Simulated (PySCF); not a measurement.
WF6: frequency calculation

- system: WF6
- method: RKS-based B3LYP, W def2-SVP with ECP60, F def2-SVP; non-relativistic Hamiltonian with a scalar-relativistic core potential; density fitting (PySCF 2.14.0)

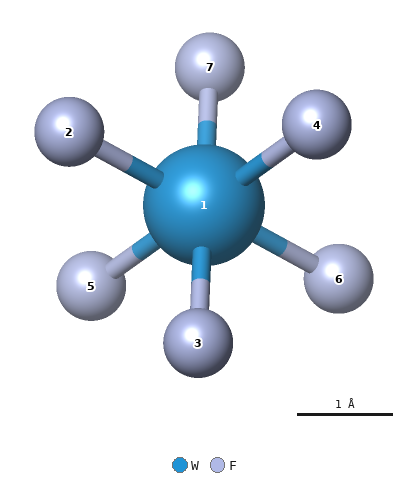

The input geometry (ball-and-stick view, seen at a tilt; atoms are numbered from 1 in the order of the input). Sticks mark near contacts. Bond lengths as drawn: F–W 1.85 Å.

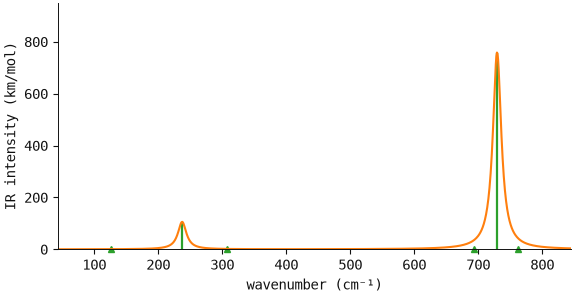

Harmonic infrared spectrum, unscaled: sticks (degenerate modes added up, dark ones marked on the axis) with a Lorentzian envelope of 16 cm⁻¹ full width, scaled to the tallest stick. 15 modes from 126 to 762 cm⁻¹, none imaginary. The strongest line is at 729 cm⁻¹ (758 km/mol). All modes, in cm⁻¹ (km/mol): 126 (0.0), 126 (0.0), 126 (0.0), 237 (35), 237 (35), 237 (35), 307 (0.0), 307 (0.0), 307 (0.0), 694 (0.0), 694 (0.0), 729 (253), 729 (253), 729 (253), 762 (0.0).

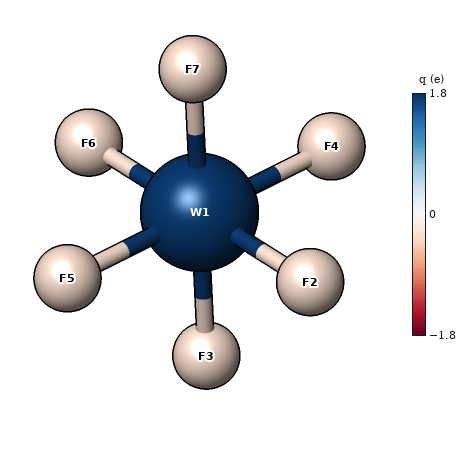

Mulliken charges, as the colour of each atom (ball-and-stick view, seen at a tilt; atoms are numbered from 1 in the order of the input). By element: W +1.72 and F −0.29 e.

These pictures come from the run below.

**Input**
```python
from pyscf import gto, scf, dft
mol = gto.M(atom='''
W      0.000000     0.000000     0.000000
F      1.850090    -0.000000     0.000000
F      0.000000    -1.850090    -0.000000
F     -0.000000    -0.000000    -1.850090
F      0.000000     0.000000     1.850090
F     -1.850090     0.000000    -0.000000
F     -0.000000     1.850090     0.000000''',
    basis={'W': 'def2-SVP', 'F': 'def2-SVP'},
    ecp={'W': 'def2-SVP'},
    charge=0, spin=0)
mf = dft.RKS(mol, xc='B3LYP')
mf.grids.atom_grid = (75, 302)
aux = {'W': 'def2-universal-JKFIT', 'F': 'def2-universal-JKFIT'}
mf = mf.density_fit(auxbasis=aux)
mf.conv_tol = 1e-09
mf.diis_space = 10
mf.max_cycle = 60
mf.verbose = 4
mf.kernel()
```

The script is an equivalent of the set-up of the self-consistent field. The run itself was carried out by a driver, which started from the orbitals of the step before it where there was one and computed the further properties.

Launched with:
```bash
OMP_NUM_THREADS=4 python axn.py task.json out
```

**Log**
```
init E= -665.978166074555
  HOMO = -0.455123963547415  LUMO = -0.186216905935146  gap/eV = 7.31733
cycle= 1 E= -665.978166074557  delta_E= -2.27e-12  |g|= 1.14e-07  |ddm|= 1.14e-07
  HOMO = -0.455123956460773  LUMO = -0.186216929711323  gap/eV = 7.31733
Extra cycle  E= -665.978166074553  delta_E= 4.32e-12  |g|= 2.8e-07  |ddm|= 2.63e-07
converged SCF energy = -665.978166074553
```

**Results in brief**

- outcome: converged
- total energy: −665.978166 hartree
- HOMO: −12.38 eV
- LUMO: −5.07 eV
- zero-point energy: 0.014465 hartree
- dipole moment: 0.00 D
- wavenumbers, lowest and highest: 126 and 762 cm⁻¹
- hardware: 4 threads of Arm Neoverse V2, 24 GiB of memory available, shared host
- wall time: 46 s (CPU time 2 min)
- peak memory: 1.8 GiB
